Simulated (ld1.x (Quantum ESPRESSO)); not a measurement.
# A TM potential for Tb, from input to tests, part 2 of 2

Task: generate the file, and judge it by its errors in other configurations, its logarithmic derivatives, its ghosts and its cutoff.

ld1.x (Quantum ESPRESSO) 7.5; PBE, scalar-relativistic. Earlier steps stand in the parts before.

## Step 3: Testing the new file in other configurations

The input, Tb.test.in:

```
 &input
   title='Tb', zed=65., rel=1, dft='PBE', iswitch=2,
   config='[Xe] 4f9 5d0 6s2 6p0'
 /
 &test
   file_pseudo='Tb.UPF', nconf=8,
   configts(1)='4f9 5d0 6s2 6p0',
   configts(2)='4f9 5d0 6s1 6p0',
   configts(3)='4f9 5d0 6s0 6p0',
   configts(4)='4f8 5d0 6s0 6p0',
   configts(5)='4f9 5d0 6s0 6p1',
   configts(6)='4f9 5d1 6s1 6p0',
   configts(7)='4f9 5d0 6s1.5 6p0',
   configts(8)='4f7 5d0 6s0 6p0'
 /
```

The run is started by

```console
ld1.x < Tb.test.in > Tb.test.out
```

Tb.test.out, the pseudopotential blocks, each with the warnings that came before it:

```text
     ---------------------- Testing the pseudopotential ----------------------

     Tb
     scalar relativistic calculation

     atomic number is 65.00   valence charge is 11.00
     dft =PBE   lsd =0 sic =0 latt =0  beta=0.20 tr2=1.0E-14
     mesh =1263 r(mesh) =  99.54529 xmin = -7.00 dx = 0.01250

     n l     nl             e AE (Ry)        e PS (Ry)    De AE-PS (Ry)
     4 3     4F   1( 9.00)       -0.22265       -0.22265       -0.00000
     3 2     5D   1( 0.00)       -0.09556       -0.09556       -0.00000
     1 0     6S   1( 2.00)       -0.27228       -0.27228        0.00000
     2 1     6P   1( 0.00)       -0.08613       -0.08613       -0.00000

     eps = 3.2E-15  iter =  9

     Etot =  -23417.890058 Ry,  -11708.945029 Ha, -318616.625721 eV
     Etotps =  -107.346952 Ry,     -53.673476 Ha,   -1460.529690 eV

     Ekin =     246.190252 Ry,     123.095126 Ha,    3349.589023 eV
     Encl =    -196.343467 Ry,     -98.171734 Ha,   -2671.388959 eV
     Ehrt =      90.160510 Ry,      45.080255 Ha,    1226.696233 eV
     Ecxc =     -38.882892 Ry,     -19.441446 Ha,    -529.028691 eV
     (Ecc =     -17.031582 Ry,      -8.515791 Ha,    -231.726480 eV)
     Epseu=    -208.471356 Ry,    -104.235678 Ha,   -2836.397296 eV

     ---------------------- End of pseudopotential test ----------------------

     BEWARE! Errors in PS-KS equations
     Warning: n=1, l=0 expected 0 nodes, found 1
     Warning: n=2, l=1 expected 0 nodes, found 4
     Warning: n=3, l=2 expected 0 nodes, found 3
     ---------------------- Testing the pseudopotential ----------------------

     Tb
     scalar relativistic calculation

     atomic number is 65.00   valence charge is 11.00
     dft =PBE   lsd =0 sic =0 latt =0  beta=0.20 tr2=1.0E-14
     mesh =1263 r(mesh) =  99.54529 xmin = -7.00 dx = 0.01250

     n l     nl             e AE (Ry)        e PS (Ry)    De AE-PS (Ry)
     4 3     4F   1( 9.00)       -0.68946       -0.80394        0.11448  !
     3 2     5D   1( 0.00)       -0.51132       -0.51132        0.00000
     1 0     6S   1( 1.00)       -0.64230       -0.64230        0.00000
     2 1     6P   1( 0.00)       -0.39677       -0.39677        0.00000

     eps = 4.7E-24  iter =  6

     Etot =  -23417.437082 Ry,  -11708.718541 Ha, -318610.462666 eV
     Etotps =   -24.909308 Ry,     -12.454654 Ha,    -338.908403 eV
     dEtot_ae =       0.452976 Ry
     dEtot_ps =      82.437644 Ry,   Delta E=     -81.984668 Ry

     Ekin =      -7.877726 Ry,      -3.938863 Ha,    -107.181923 eV
     Encl =       0.000000 Ry,       0.000000 Ha,       0.000000 eV
     Ehrt =       0.000000 Ry,       0.000000 Ha,       0.000000 eV
     Ecxc =     -17.031582 Ry,      -8.515791 Ha,    -231.726480 eV
     (Ecc =     -17.031582 Ry,      -8.515791 Ha,    -231.726480 eV)

     ---------------------- End of pseudopotential test ----------------------

     ---------------------- Testing the pseudopotential ----------------------

     Tb
     scalar relativistic calculation

     atomic number is 65.00   valence charge is 11.00
     dft =PBE   lsd =0 sic =0 latt =0  beta=0.20 tr2=1.0E-14
     mesh =1263 r(mesh) =  99.54529 xmin = -7.00 dx = 0.01250

     n l     nl             e AE (Ry)        e PS (Ry)    De AE-PS (Ry)
     4 3     4F   1( 9.00)       -1.23653       -1.23797        0.00144
     3 2     5D   1( 0.00)       -0.99868       -1.00678        0.00809  !
     1 0     6S   1( 0.00)       -1.05344       -1.05344        0.00000
     2 1     6P   1( 0.00)       -0.73916       -0.77155        0.03239  !

     eps = 6.3E-16  iter =  7

     Etot =  -23416.590081 Ry,  -11708.295041 Ha, -318598.938634 eV
     Etotps =  -106.042687 Ry,     -53.021344 Ha,   -1442.784259 eV
     dEtot_ae =       1.299977 Ry
     dEtot_ps =       1.304265 Ry,   Delta E=      -0.004288 Ry

     Ekin =     247.073684 Ry,     123.536842 Ha,    3361.608725 eV
     Encl =    -185.058514 Ry,     -92.529257 Ha,   -2517.849355 eV
     Ehrt =      80.152434 Ry,      40.076217 Ha,    1090.529425 eV
     Ecxc =     -38.308554 Ry,     -19.154277 Ha,    -521.214431 eV
     (Ecc =     -17.031582 Ry,      -8.515791 Ha,    -231.726480 eV)
     Epseu=    -209.901737 Ry,    -104.950869 Ha,   -2855.858623 eV

     ---------------------- End of pseudopotential test ----------------------

     ---------------------- Testing the pseudopotential ----------------------

     Tb
     scalar relativistic calculation

     atomic number is 65.00   valence charge is 11.00
     dft =PBE   lsd =0 sic =0 latt =0  beta=0.20 tr2=1.0E-14
     mesh =1263 r(mesh) =  99.54529 xmin = -7.00 dx = 0.01250

     n l     nl             e AE (Ry)        e PS (Ry)    De AE-PS (Ry)
     4 3     4F   1( 8.00)       -2.51531       -2.75068        0.23537  !
     3 2     5D   1( 0.00)       -1.82132       -1.90248        0.08115  !
     1 0     6S   1( 0.00)       -1.67715       -1.67715        0.00000
     2 1     6P   1( 0.00)       -1.27135       -1.27135        0.00000

     eps = 2.8E-16  iter =  9

     Etot =  -23414.730380 Ry,  -11707.365190 Ha, -318573.636102 eV
     Etotps =  -104.077126 Ry,     -52.038563 Ha,   -1416.041437 eV
     dEtot_ae =       3.159679 Ry
     dEtot_ps =       3.269826 Ry,   Delta E=      -0.110148 Ry

     Ekin =     233.044728 Ry,     116.522364 Ha,    3170.735054 eV
     Encl =    -168.761187 Ry,     -84.380593 Ha,   -2296.112916 eV
     Ehrt =      67.084579 Ry,      33.542290 Ha,     912.732202 eV
     Ecxc =     -36.493681 Ry,     -18.246840 Ha,    -496.521822 eV
     (Ecc =     -17.031582 Ry,      -8.515791 Ha,    -231.726480 eV)
     Epseu=    -198.951566 Ry,     -99.475783 Ha,   -2706.873955 eV

     ---------------------- End of pseudopotential test ----------------------

     ---------------------- Testing the pseudopotential ----------------------

     Tb
     scalar relativistic calculation

     atomic number is 65.00   valence charge is 11.00
     dft =PBE   lsd =0 sic =0 latt =0  beta=0.20 tr2=1.0E-14
     mesh =1263 r(mesh) =  99.54529 xmin = -7.00 dx = 0.01250

     n l     nl             e AE (Ry)        e PS (Ry)    De AE-PS (Ry)
     4 3     4F   1( 9.00)       -0.78596       -0.77081       -0.01515  !
     3 2     5D   1( 0.00)       -0.58532       -0.57880       -0.00652  !
     1 0     6S   1( 0.00)       -0.69782       -0.75203        0.05421  !
     2 1     6P   1( 1.00)       -0.44853       -0.44616       -0.00237

     eps = 1.4E-15  iter = 18

     Etot =  -23417.189516 Ry,  -11708.594758 Ha, -318607.094359 eV
     Etotps =  -106.647231 Ry,     -53.323615 Ha,   -1451.009493 eV
     dEtot_ae =       0.700542 Ry
     dEtot_ps =       0.699722 Ry,   Delta E=       0.000821 Ry

     Ekin =     246.826557 Ry,     123.413279 Ha,    3358.246392 eV
     Encl =    -190.245795 Ry,     -95.122898 Ha,   -2588.425908 eV
     Ehrt =      84.553150 Ry,      42.276575 Ha,    1150.404216 eV
     Ecxc =     -38.545235 Ry,     -19.272617 Ha,    -524.434635 eV
     (Ecc =     -17.031582 Ry,      -8.515791 Ha,    -231.726480 eV)
     Epseu=    -209.235908 Ry,    -104.617954 Ha,   -2846.799558 eV

     ---------------------- End of pseudopotential test ----------------------

     ---------------------- Testing the pseudopotential ----------------------

     Tb
     scalar relativistic calculation

     atomic number is 65.00   valence charge is 11.00
     dft =PBE   lsd =0 sic =0 latt =0  beta=0.20 tr2=1.0E-14
     mesh =1263 r(mesh) =  99.54529 xmin = -7.00 dx = 0.01250

     n l     nl             e AE (Ry)        e PS (Ry)    De AE-PS (Ry)
     4 3     4F   1( 9.00)       -0.16516       -0.15015       -0.01501  !
     3 2     5D   1( 1.00)       -0.06939       -0.06834       -0.00105
     1 0     6S   1( 1.00)       -0.25509       -0.25628        0.00118
     2 1     6P   1( 0.00)       -0.08227       -0.08396        0.00169

     eps = 8.6E-15  iter = 13

     Etot =  -23417.708250 Ry,  -11708.854125 Ha, -318614.152090 eV
     Etotps =  -107.163534 Ry,     -53.581767 Ha,   -1458.034152 eV
     dEtot_ae =       0.181809 Ry
     dEtot_ps =       0.183419 Ry,   Delta E=      -0.001610 Ry

     Ekin =     246.050277 Ry,     123.025138 Ha,    3347.684557 eV
     Encl =    -197.251067 Ry,     -98.625534 Ha,   -2683.737491 eV
     Ehrt =      90.832121 Ry,      45.416061 Ha,    1235.833969 eV
     Ecxc =     -38.977061 Ry,     -19.488531 Ha,    -530.309936 eV
     (Ecc =     -17.031582 Ry,      -8.515791 Ha,    -231.726480 eV)
     Epseu=    -207.817803 Ry,    -103.908901 Ha,   -2827.505251 eV

     ---------------------- End of pseudopotential test ----------------------

     ---------------------- Testing the pseudopotential ----------------------

     Tb
     scalar relativistic calculation

     atomic number is 65.00   valence charge is 11.00
     dft =PBE   lsd =0 sic =0 latt =0  beta=0.20 tr2=1.0E-14
     mesh =1263 r(mesh) =  99.54529 xmin = -7.00 dx = 0.01250

     n l     nl             e AE (Ry)        e PS (Ry)    De AE-PS (Ry)
     4 3     4F   1( 9.00)       -0.44488       -0.44657        0.00169
     3 2     5D   1( 0.00)       -0.29307       -0.29454        0.00147
     1 0     6S   1( 1.50)       -0.45114       -0.45199        0.00084
     2 1     6P   1( 0.00)       -0.23475       -0.23534        0.00059

     eps = 1.9E-15  iter = 13

     Etot =  -23417.709843 Ry,  -11708.854922 Ha, -318614.173770 eV
     Etotps =  -107.166466 Ry,     -53.583233 Ha,   -1458.074052 eV
     dEtot_ae =       0.180215 Ry
     dEtot_ps =       0.180486 Ry,   Delta E=      -0.000271 Ry

     Ekin =     246.414693 Ry,     123.207347 Ha,    3352.642694 eV
     Encl =    -193.862369 Ry,     -96.931185 Ha,   -2637.631904 eV
     Ehrt =      87.793519 Ry,      43.896760 Ha,    1194.491679 eV
     Ecxc =     -38.744514 Ry,     -19.372257 Ha,    -527.145962 eV
     (Ecc =     -17.031582 Ry,      -8.515791 Ha,    -231.726480 eV)
     Epseu=    -208.767796 Ry,    -104.383898 Ha,   -2840.430560 eV

     ---------------------- End of pseudopotential test ----------------------

     ---------------------- Testing the pseudopotential ----------------------

     Tb
     scalar relativistic calculation

     atomic number is 65.00   valence charge is 11.00
     dft =PBE   lsd =0 sic =0 latt =0  beta=0.20 tr2=1.0E-14
     mesh =1263 r(mesh) =  99.54529 xmin = -7.00 dx = 0.01250

     n l     nl             e AE (Ry)        e PS (Ry)    De AE-PS (Ry)
     4 3     4F   1( 7.00)       -3.99400       -4.53257        0.53857  !
     3 2     5D   1( 0.00)       -2.76209       -2.95302        0.19093  !
     1 0     6S   1( 0.00)       -2.38020       -2.38020        0.00000
     2 1     6P   1( 0.00)       -1.89022       -1.89022        0.00000

     eps = 5.1E-16  iter =  7

     Etot =  -23411.487406 Ry,  -11705.743703 Ha, -318529.513201 eV
     Etotps =  -100.452716 Ry,     -50.226358 Ha,   -1366.728826 eV
     dEtot_ae =       6.402652 Ry
     dEtot_ps =       6.894236 Ry,   Delta E=      -0.491584 Ry

     Ekin =     213.427757 Ry,     106.713879 Ha,    2903.832572 eV
     Encl =    -150.141405 Ry,     -75.070703 Ha,   -2042.777885 eV
     Ehrt =      53.436175 Ry,      26.718087 Ha,     727.036194 eV
     Ecxc =     -34.299627 Ry,     -17.149813 Ha,    -466.670198 eV
     (Ecc =     -17.031582 Ry,      -8.515791 Ha,    -231.726480 eV)
     Epseu=    -182.875616 Ry,     -91.437808 Ha,   -2488.149509 eV

     ---------------------- End of pseudopotential test ----------------------
```

1 test gave no usable energy difference (4f9 5d0 6s1 6p0).

Excitation and ionisation energies from 4f9 5d0 6s2 6p0, with the error of the potential. The frozen-core shift comes from a second all-electron run, not shown, with the core orbitals held at their reference shape; it is that run's ΔE less the relaxed one.

```csv
valence configuration,charge,ΔE all-electron (eV),error AE − PS (meV),frozen-core shift (meV)
4f9 5d0 6s0 6p0,+2,17.687,-58,+56
4f8 5d0 6s0 6p0,+3,42.990,-1499,+1616
4f9 5d0 6s0 6p1,+1,9.531,+11,+25
4f9 5d1 6s1 6p0,0,2.474,-22,+9.7
4f9 5d0 6s1.5 6p0,+0.5,2.452,-3.7,+2.0
4f7 5d0 6s0 6p0,+4,87.113,-6688,+6794
```

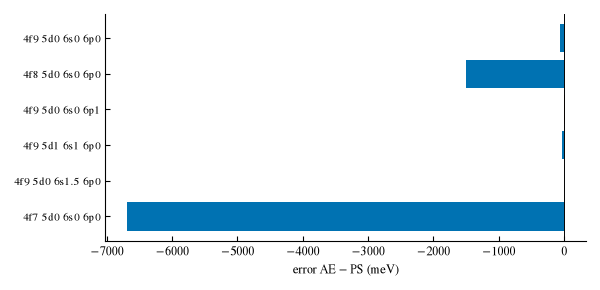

Error of the potential in each test configuration.

## Step 4: Does it scatter like the atom?

Taken from the files of the generation run. The phase is arctan(r·u′/u) with u = r·R, unwrapped, with energies in Ry. A pole is an energy at which the radial function vanishes at the test radius. The pseudo phase is shifted by a multiple of π to meet the all-electron one at the reference energy. Levels narrower than the energy grid can be missing from the poles. The last column is the largest difference on the grid between −1 and +1 Ry.

| channel | radius (bohr) | reference (Ry) | poles AE | poles PS | window around the reference with phases within 0.05 rad (Ry) | largest difference near zero (rad) |
| --- | --- | --- | --- | --- | --- | --- |
| s | 4.29 | -0.27 | 0.31, 3.44 | -0.59, 0.32, 3.11 | -0.5 to 1.5 | 3.132 |
| p | 4.29 | -0.09 | -1.82, 0.95, 4.31 | 0.40, 1.22, 4.38 | -1.8 to 0.1 | 3.061 |
| d | 4.29 | -0.10 | 0.10, 2.23 | 0.10, 2.23 | below 3.7 | 0.006 |
| f | 4.29 | -0.22 | -0.22, 1.66, 4.26 | -0.22, 1.74, 4.75 | below 0.6 | 0.064 |

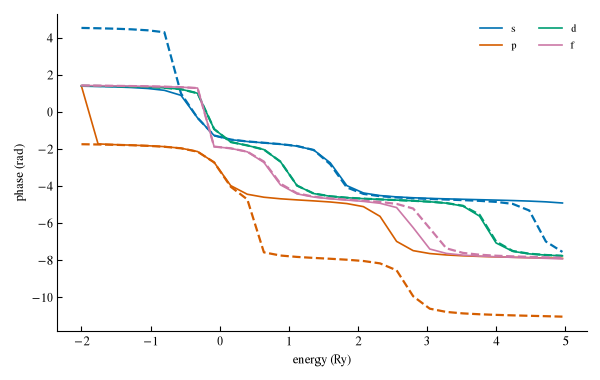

All-electron (solid) and pseudo (dashed) phases against energy.

## Step 5: Cutoff and ghost test in a Bessel basis

A separate test, outside the generator: the pseudo-atom's Hamiltonian at the reference potential is diagonalised in spherical Bessel functions j_l(qr) that vanish at 20 bohr, with q² up to the cutoff.

All-electron valence levels (Ry): 6s -0.2723, 6p -0.0861, 5d -0.0956, 4f -0.2226. The lowest levels of each channel (Ry) by cutoff; the last column sums, over occupied levels, occupation times the distance from the level at 400 Ry. A positive value at high cutoff is not a bound level.

```
cutoff (Ry)     s #1     s #2     p #1     d #1     f #1  Σ f·Δε (mRy)
          8  -0.5189  -0.2717  -0.0861  -0.0623   0.0939        2849.6
         25  -0.5841  -0.2723  -0.0861  -0.0955   0.0939        2848.4
         50  -0.5842  -0.2723  -0.0861  -0.0955   0.0939        2848.4
        100  -0.5842  -0.2723  -0.0861  -0.0955   0.0938        2848.1
        180  -0.5842  -0.2723  -0.0861  -0.0955  -0.2145          73.4
        230  -0.5842  -0.2723  -0.0861  -0.0955  -0.2222           4.0
        400  -0.5842  -0.2723  -0.0861  -0.0955  -0.2226           0.0
```

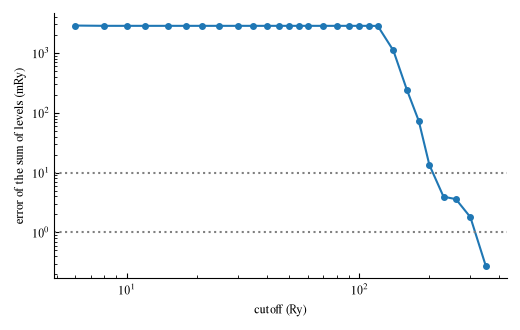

Occupation-weighted error of the valence levels against the cutoff; the dotted lines mark 10 and 1 mRy.

The sum stays within 10 mRy from 230 Ry and within 1 mRy only somewhere over 300 Ry. The sum leaves out empty levels, which can need more. Ghost test: ghost state, bound below the all-electron valence or empty levels of the same l: s at -7.9 eV.

## Step 6: Outcome

This closing draws on all 2 parts.

| quantity | value |
| --- | --- |
| cutoffs for 10 and 1 mRy, occupied levels | 230 Ry and over 300 Ry |
| bound ghosts | s at -7.95 eV |
| largest test error (AE − PS) | -6688 meV, for 4f7 5d0 6s0 6p0 (1 test unsolved) |
| largest phase difference near zero energy, channels read | 3.132 rad |

In words: A bound ghost (s) makes it unfit for use: electrons can fall into a state that the atom doesn't have. By total energies transferability is poor: the largest error is 6688 meV on 87.1 eV, for 4f7 5d0 6s0 6p0. That test lies far up in energy; among those under 40 eV, nearer to bonding, the largest error is 58 meV. Freezing the core accounts for most of it. Of the tests 1 gave no usable energy difference, which is a warning in itself. It counts as very hard, with 230 Ry needed at the looser tolerance. The tighter tolerance needs over 300 Ry, and converged work needs a cutoff nearer that. The slowest occupied level is 4f: taken alone it needs 230 Ry to come within 1 mRy, against 8 Ry for 6s. Of the channels read, s scatters worst near zero energy, by up to 3.13 rad. A step near π is an extra or missing state, not a misfit of shape. The pseudo curves have poles with no partner nearby in the atom's: s at -0.59 Ry, p at 0.40 Ry. At positive energy that is a spurious or a displaced resonance. These are tests on the free atom; a crystal test is still owed.

Cost: the calculation behind this took 4.2 s of wall time on one thread of Arm Neoverse V1. The machine was shared with other jobs.
